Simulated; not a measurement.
## Energy of Nb₂N along a strain of the cell

System: Nb₂N (slab, 3 atoms in the cell).
Method: DFT PBE+D3(BJ), scalar-relativistic, plane waves, PAW, PAW set soft_1, no spin polarisation.

The 6 runs differ only in the geometry, by a strain of the cell at fixed fractional positions. Against run 4, the strain is εxx = η and εyy = η.

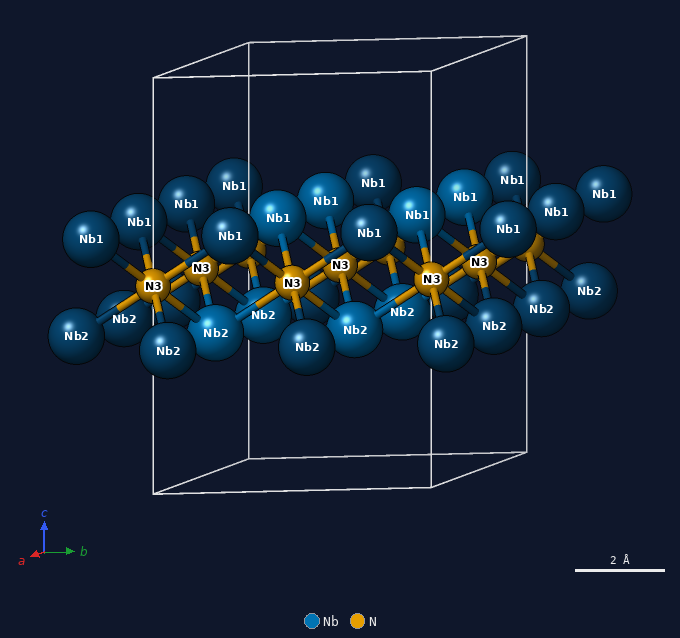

Figure 1. The structure of run 4 (ball-and-stick view of the 2 × 2 repeat of the cell, with the vacuum cut short, seen slightly off an axis; neighbours outside the cell are drawn fainter; atoms are numbered from 1 in the order of the input).

### Input of run 4
```yaml
crystal:
  lattice:
    - [3.177, 0.0, 0.0]
    - [-1.5885, 2.7513627078, 0.0]
    - [0.0, 0.0, 30.0]
  atoms:
    - { symbol: Nb, position: [0.3333333333, 0.6666666667, 0.5406833333] }
    - { symbol: Nb, position: [0.6666666667, 0.3333333333, 0.4593166667] }
    - { symbol: "N", position: [0.0, 0.0, 0.5] }
  periodic: [true, true, false]
basis:
  ecutwfc: 420
kpoints:
  mp_grid: { grid: [15, 15, 1] }
hamiltonian:
  xc: pbe
  pseudopotentials: { kind: paw, paw: { folder: soft_1 } }
  dispersion: d3bj
scf:
  occupations: { method: gaussian, width: 0.1 }
output:
  forces: true
  stress: true
  eigenvalues: true
```

Command:
```bash
dft run input.yaml --threads 1 --pin off --max-ram 3072MiB --backend cpu --events-out ev --progress --plain --runs-dir out
```

Lattice vectors (Å) and fractional positions of run 4:
```
   3.177000    0.000000    0.000000
  -1.588500    2.751363    0.000000
   0.000000    0.000000   30.000000
Nb  0.333333  0.666667  0.540683
Nb  0.666667  0.333333  0.459317
N   0.000000  0.000000  0.500000
```

Run 5 differs from it as follows:
```diff
-    - [3.177, 0.0, 0.0]
-    - [-1.5885, 2.7513627078, 0.0]
+    - [3.24, 0.0, 0.0]
+    - [-1.62, 2.8059223083, 0.0]
```

### Results, with one run withheld

```csv
run,strain parameter η (%),"free energy per atom, from the lowest run given (meV)"
1,−7.8376,98.35
2,−3.9031,0.00
3,−1.9515,17.52
4,0.0000,72.06
5,1.9830,?
6,3.9345,273.22
```

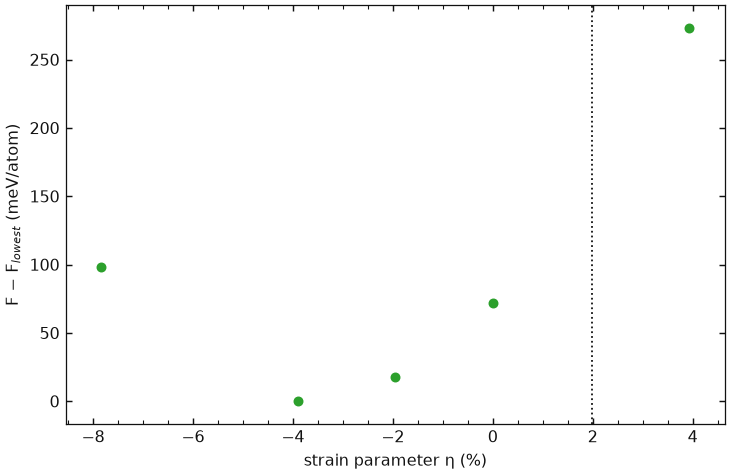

Figure 2. Free energy per atom of the runs given; the dotted line marks run 5.

Estimate the energy of run 5 from the others.

A cubic polynomial in the coordinate, fitted to the 5 runs given, misses them by at most 0.01 meV per atom. With x = η + 1.9515, it reads F = 17.529 + 18.908 x + 4.8565 x² − 0.11699 x³ (meV per atom). At run 5 it gives 159.98 meV per atom, and the run itself gives 159.82. The fit has its minimum at η = −3.7777 %.

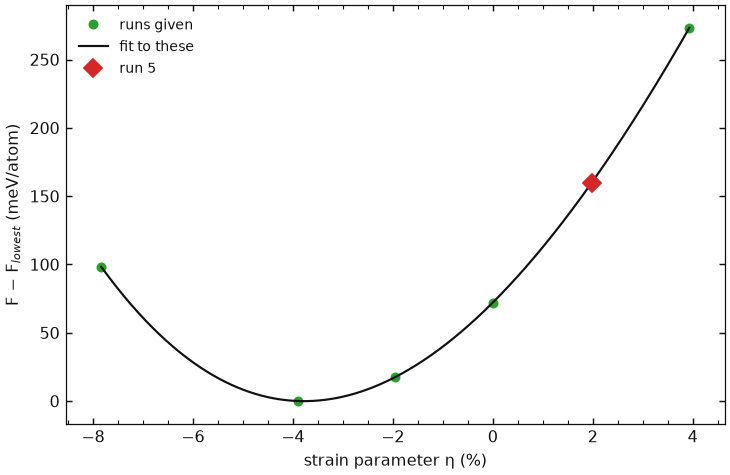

Figure 3. The fit and the withheld run.

### Output, shortened to warnings, some set-up lines, iterations and results (run 5)
```
Basis set: ecut = 420 eV, 5441 PW (Γ), exchange–correlation on 48×48×432 points (8 copies of the dense FFT grid, shifted against one another)
Symmetry: 12 space group operations
k-points: 27 of 225
Initial density: superposition of atomic densities (neutral atoms: chi_scale 0, normalization atom)
[...]
SCF iter   1: F=—  HF=-9493.133798 eV  |F-HF|=—  |Δ(HF+E_count)|=         —  Δρ=6.44e-2  dr2=2.00e1  ethr=3.10e-3  ⟨swp⟩=11.1  Hψ=4006  notcnv=0
SCF iter   2: F=—  HF=-9488.784659 eV  |F-HF|=—  |Δ(HF+E_count)|=    4.35e0  Δρ=2.00e-2  dr2=7.66e-1  ethr=3.10e-3  ⟨swp⟩=5.1  Hψ=1798  notcnv=0  defer=1
SCF iter   3: F=—  HF=-9488.750091 eV  |F-HF|=—  |Δ(HF+E_count)|=   3.46e-2  Δρ=5.64e-3  dr2=8.16e-2  ethr=2.47e-3  ⟨swp⟩=3.3  Hψ=1477  notcnv=0  defer=1
SCF iter   4: F=—  HF=-9488.722870 eV  |F-HF|=—  |Δ(HF+E_count)|=   2.72e-2  Δρ=1.26e-3  dr2=4.67e-3  ethr=2.63e-4  ⟨swp⟩=3.6  Hψ=1591  notcnv=0  defer=5
SCF iter   5: F=—  HF=-9488.723414 eV  |F-HF|=—  |Δ(HF+E_count)|=   5.44e-4  Δρ=4.52e-4  dr2=1.16e-3  ethr=1.51e-5  ⟨swp⟩=4.0  Hψ=1267  notcnv=0  defer=5
SCF iter   6: F=—  HF=-9488.723292 eV  |F-HF|=—  |Δ(HF+E_count)|=   1.23e-4  Δρ=1.13e-4  dr2=4.53e-5  ethr=3.74e-6  ⟨swp⟩=3.6  Hψ=1120  notcnv=0  defer=5
SCF iter   7: F=—  HF=-9488.723329 eV  |F-HF|=—  |Δ(HF+E_count)|=   3.73e-5  Δρ=2.75e-5  dr2=6.61e-6  ethr=1.46e-7  ⟨swp⟩=3.6  Hψ=1154  notcnv=0  defer=5
SCF iter   8: F=—  HF=-9488.723329 eV  |F-HF|=—  |Δ(HF+E_count)|=   5.89e-7  Δρ=8.47e-6  dr2=5.24e-7  ethr=2.13e-8  ⟨swp⟩=3.1  Hψ=877  notcnv=0  defer=5
SCF iter   9: F=-9488.723330 eV  HF=-9488.723330 eV  |F-HF|=2.66e-8  |Δ(HF+E_count)|=   3.82e-7  Δρ=3.57e-6  dr2=4.09e-8  ethr=3.23e-10  ⟨swp⟩=13.6  Hψ=3806  notcnv=0
SCF 1 converged in 9 iterations: F = -9488.723330 eV  dr2 = 4.09e-8
SCF converged after 9 iterations
Free energy (F): -9488.723330 eV
Harris-Foulkes:  -9488.723330 eV  (|F-HF|=2.66e-8)
Internal energy: -9488.709186 eV  (E = F + TS)
E sigma→0 (E₀):  -9488.716258 eV
Entropy (-TS):   -0.014144 eV (-4.715 meV/atom)
Fermi energy:    -4.623796 eV
--- Per-component energies (eV) ---
  E_band       = -820.799984
  E_kinetic    = 859.310394
  E_local      = -59953.624579  (includes V_loc(G=0)·N_el)
  E_nonlocal   = 223.768117
  E_hartree    = 29385.597535
  E_xc         = -384.749389
  E_vxc        = -468.456126  (∫ρ·V_xc dr)
  E_paw        = -6290.714722  (= ΣΔE_a)
  E_vpaw       = -252.980068  (= ΣTr[D̂ρ^β])
  E_aug_tail   = 0.000916  (compensation charges beyond the density's cutoff)
  E_ewald      = 26672.572180
  E_disp       = -0.869638  (pairwise vdW)
  E_smearing   = -0.014144  (= −TS)
  E_closure    = -0.000000  (closes the sum)
  Σ components = -9488.723330   (vs F -9488.723330, Δ=0.00e0)
--- Forces (eV/Å), atoms counted from 1 ---
  atom   1  Nb    -0.00000000    -0.00000000    -2.50077785
  atom   2  Nb     0.00000000     0.00000000     2.50077785
  atom   3  N      0.00000000    -0.00000000     0.00000000
  max |Σ_I F_I| component: 3.70e-17 eV/Å
--- 2D stress c σ (N/m, compression-positive) ---
      -13.918122       0.000000       0.000000
        0.000000     -13.918122       0.000000
        0.000000       0.000000       0.000000
  P = ½ c Tr σ = -13.9181 N/m
```

Notes: The cell holds an odd number of electrons but the run has no spin polarisation, so it comes out as a metal.

Time and hardware: 6 timed runs behind this (PBE+D3(BJ) single point; inputs of 3 atoms) needed 7 to 7.6 s of wall time each (median 7.4 s), on one thread of Arm Neoverse V2. The hosts were shared with other jobs. The program was a development build.
